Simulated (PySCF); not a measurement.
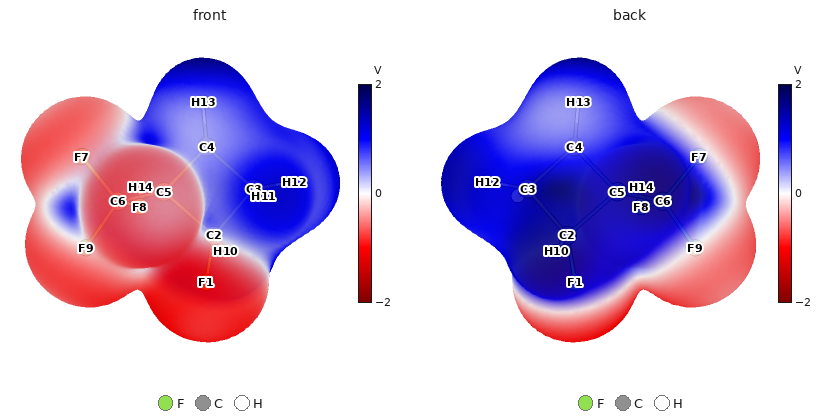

Figure. C₅H₅F₄ (doublet). The electrostatic potential painted on the density surface at 0.004 e/bohr³, seen from the front and from behind; the colour scale runs from red (negative) to blue (positive).

Geometry: GFN2-xTB.

These are results of UKS B3LYP, pcH-1 on C F H, non-relativistic, mean-field spin-orbit, GIAO in PySCF, not measurements.

The calculation's input:

```
{"job": {"kind": "epr", "basis": "pcH-1"}, "charge": 0, "multiplicity": 2}
F     -0.573509    -1.874439    -0.560910
C     -0.961584    -0.723057     0.054791
C     -1.261487     0.462697    -0.880493
C     -0.314298     1.266607    -0.072480
C      0.169945     0.102703     0.716539
C      1.588908    -0.346544     0.354179
F      2.488502     0.548867     0.797742
F      1.785552    -0.462126    -0.960222
F      1.914398    -1.517899     0.912058
H     -1.768406    -0.985344     0.743738
H     -0.927740     0.268632    -1.906051
H     -2.298906     0.801124    -0.923225
H      0.009016     2.284332    -0.108030
H      0.148932     0.173973     1.810198
```

Command:

```sh
OMP_NUM_THREADS=1 python probes_run.py task.json out
```

Q: Which sites attract a positive test charge, and which a negative one?

A: A positive charge is drawn to the negative regions and a negative charge to the positive ones. The most negative region (about −1.1 V) lies over F1, the most positive (about +1.7 V) over the C and H atoms.

Run time: the PySCF run behind this (14 atoms in its input) took 63 s of wall time on one thread of Arm Neoverse V2, with a peak memory of 0.97 GiB. The host was shared, so the time is rough.
